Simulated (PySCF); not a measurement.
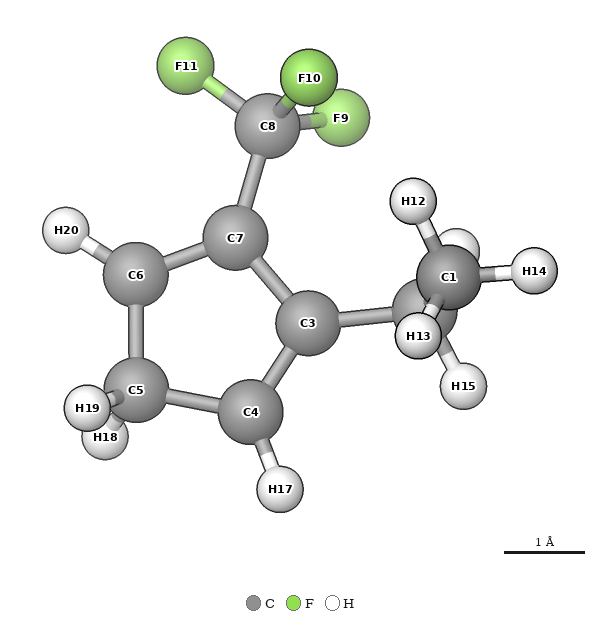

The structure (ball-and-stick view, seen at a tilt; atoms are numbered from 1 in the order of the input). Bond lengths as drawn: C–C 1.34 to 1.53 Å, C–F 1.34 to 1.35 Å and C–H 1.07 to 1.09 Å.

## NMR shielding calculation of C8H9F3

The run: NMR shielding calculation of C8H9F3. Method and program: GIAO B3LYP/pcSseg-1 NMR shielding, non-relativistic, IEF-PCM cyclohexane (PySCF 2.14.0).

The geometry comes from this level: GFN2-xTB. Figures and captions count atoms from 1; the log counts them from 0 in places.

Input file:
```
{"job": {"xc": "B3LYP", "basis": "pcSseg-1", "solvent": "cyclohexane", "kind": "nmr", "pop": false}, "charge": 0, "multiplicity": 1}
C      2.379931     0.551199     0.290605
C      1.414499     0.340692    -0.879188
C      0.174712    -0.360503    -0.431609
C     -0.059802    -1.683824    -0.428539
C     -1.404197    -1.976603     0.144667
C     -1.925498    -0.623196     0.472774
C     -1.002346     0.293708     0.135029
C     -1.163280     1.766447     0.291944
F     -1.009075     2.437005    -0.866499
F     -0.278655     2.309046     1.151290
F     -2.379847     2.098709     0.755353
H      1.928140     1.175216     1.056851
H      2.645947    -0.404779     0.736068
H      3.287380     1.037346    -0.058295
H      1.904833    -0.265440    -1.643571
H      1.162826     1.306415    -1.319850
H      0.603545    -2.449923    -0.783704
H     -2.052326    -2.493692    -0.565840
H     -1.341625    -2.608834     1.032911
H     -2.890310    -0.438313     0.906566
```

The first line tells a small driver script what to run in PySCF; the rest is the geometry in Å.

Hardware: 1 CPU thread, shared host.

Run as:
```bash
OMP_NUM_THREADS=1 python <driver script> task.json out
```

Log:
```
coarse grid: 17528 points
cycle   1  E = -609.4538696240  dE =  1.762e+00  |g| = 9.976e-01  |ddm| = 4.254e+00
cycle   2  E = -609.2558120836  dE =  1.981e-01  |g| = 1.525e+00  |ddm| = 1.515e+00
cycle   3  E = -609.6318182966  dE = -3.760e-01  |g| = 1.171e-01  |ddm| = 9.399e-01
cycle   4  E = -609.6338503084  dE = -2.032e-03  |g| = 7.449e-02  |ddm| = 1.761e-01
cycle   5  E = -609.6351284873  dE = -1.278e-03  |g| = 2.148e-02  |ddm| = 8.010e-02
cycle   6  E = -609.6352330078  dE = -1.045e-04  |g| = 4.603e-03  |ddm| = 1.972e-02
cycle   7  E = -609.6352376737  dE = -4.666e-06  |g| = 7.558e-04  |ddm| = 4.745e-03
final grid: 172824 points
cycle   8  E = -609.7343535502  dE = -5.851e-05  |g| = 8.593e-03  |ddm| = 4.092e-02
cycle   9  E = -609.7343434209  dE =  1.013e-05  |g| = 1.154e-02  |ddm| = 1.605e-02
cycle  10  E = -609.7343687529  dE = -2.533e-05  |g| = 9.185e-04  |ddm| = 9.071e-03
cycle  11  E = -609.7343688924  dE = -1.395e-07  |g| = 3.446e-04  |ddm| = 8.698e-04
cycle  12  E = -609.7343689151  dE = -2.272e-08  |g| = 1.374e-04  |ddm| = 3.633e-04
cycle  13  E = -609.7343689196  dE = -4.504e-09  |g| = 2.798e-05  |ddm| = 1.459e-04
cycle  14  E = -609.7343689198  dE = -1.705e-10  |g| = 5.948e-06  |ddm| = 2.945e-05
```

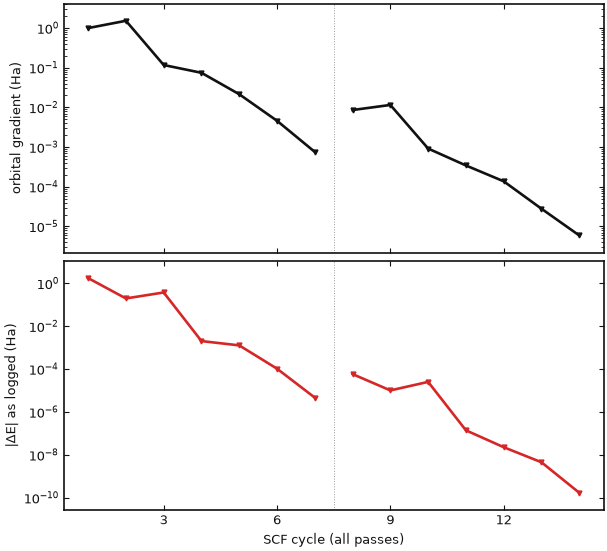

Convergence of the self-consistent field: orbital gradient and size of the energy change against the SCF cycle. The dotted line marks the change from a coarse to the final integration grid. The first 7 cycles use a coarse grid, the final grid takes over at cycle 8, and the field converges after 14 cycles in all.

```
converged SCF energy = -609.7343689198

GIAO shielding tensors (ppm)
atom      isotropic    diamagn.    paramagn.     s11        s22        s33       span
  0 C      161.639     245.852     -84.213    144.876    158.482    181.559     36.684
  1 C      155.357     245.252     -89.895    143.200    155.795    167.075     23.875
  2 C       25.178     258.616    -233.439    -86.651     30.164    132.020    218.671
  3 C       42.692     253.943    -211.252    -53.789     44.544    137.319    191.108
  4 C      137.232     254.378    -117.146    124.399    139.857    147.438     23.039
  5 C       33.095     250.946    -217.852    -67.296     18.252    148.328    215.624
  6 C       35.605     265.301    -229.696    -59.709     52.896    113.628    173.337
  7 C       46.714     239.444    -192.730     42.113     43.181     54.848     12.734
  8 F      244.634     476.307    -231.673    157.329    238.241    338.330    181.001
  9 F      242.047     477.063    -235.016    155.815    234.913    335.412    179.598
 10 F      254.007     471.517    -217.510    173.710    234.669    353.642    179.932
 11 H       30.253      30.922      -0.669     24.899     31.350     34.510      9.611
 12 H       30.920      30.433       0.487     26.857     29.636     36.266      9.410
 13 H       30.538      27.876       2.662     26.759     27.039     37.816     11.057
 14 H       29.171      30.134      -0.962     24.678     28.173     34.663      9.984
 15 H       29.085      30.922      -1.837     24.691     29.239     33.324      8.633
 16 H       25.414      34.187      -8.774     23.593     24.599     28.049      4.456
 17 H       28.569      28.753      -0.184     24.228     26.344     35.135     10.908
 18 H       28.597      29.501      -0.904     24.473     26.371     34.948     10.475
 19 H       24.642      32.540      -7.898     22.693     23.269     27.964      5.272
```

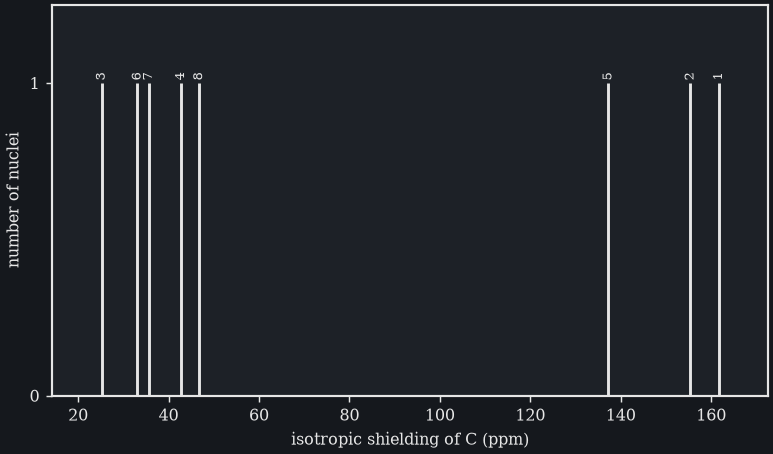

Isotropic shieldings of the carbon nuclei in this fixed geometry, labelled by atom number; shielding grows to the right, so chemical shift grows to the left. The least shielded is C3 (25.2 ppm), the most shielded C1 (161.6 ppm).

Results in brief:

```json
{"quantity": "outcome", "value": "converged"}
{"quantity": "total energy", "value": "−609.734369 hartree"}
{"quantity": "HOMO", "value": "−6.47 eV"}
{"quantity": "LUMO", "value": "−1.15 eV"}
{"quantity": "dipole moment", "value": "3.27 D"}
{"quantity": "isotropic shielding, C", "value": "25.2 to 161.6 ppm"}
{"quantity": "isotropic shielding, F", "value": "242.0 to 254.0 ppm"}
{"quantity": "isotropic shielding, H", "value": "24.6 to 30.9 ppm"}
{"quantity": "wall time", "value": "47 s"}
{"quantity": "peak memory", "value": "1.4 GiB"}
```

Hardware: one thread of Arm Neoverse V1. The machine was shared with other jobs.
